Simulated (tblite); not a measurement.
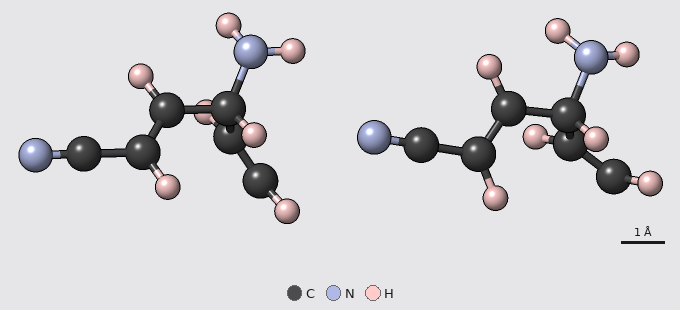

Two geometries of C6H7N2 (multiplicity 2), drawn at one scale. One is the start of a relaxation, the other its converged end. The picture is a ball-and-stick view, seen at a tilt.

These are results of GFN2-xTB geometry optimisation, gas phase in tblite 0.8.0, not measurements. 

Q: Which one is relaxed?

A: The left one is the relaxed one. Over 90 geometry steps the energy falls by 0.616 eV. The largest move after the best rigid fit is that of an H atom, 0.87 Å. By element the largest moves are H 0.87 Å, N 0.45 Å, C 0.33 Å. Among the contacts that change: C–C 1.488 → 1.594 Å, C–C 1.329 → 1.278 Å, C–H 1.105 → 1.065 Å, H–N 1.052 → 1.013 Å. Among the angles between lasting bonds that change: C–C–H 119.1° → 138.8°, C–C–C 113.0° → 104.8°, N–C–C 105.2° → 112.6°. Among other motions, groups turn about C–C by about 30°, C–C by about 25°, C–N by about 20°.

Cost: the GFN2-xTB geometry optimisation behind this (15 atoms in its input) took 0.41 s of wall time on one thread of Arm Neoverse V2, with a peak memory of 0.18 GiB. The host was shared, so the time is rough.
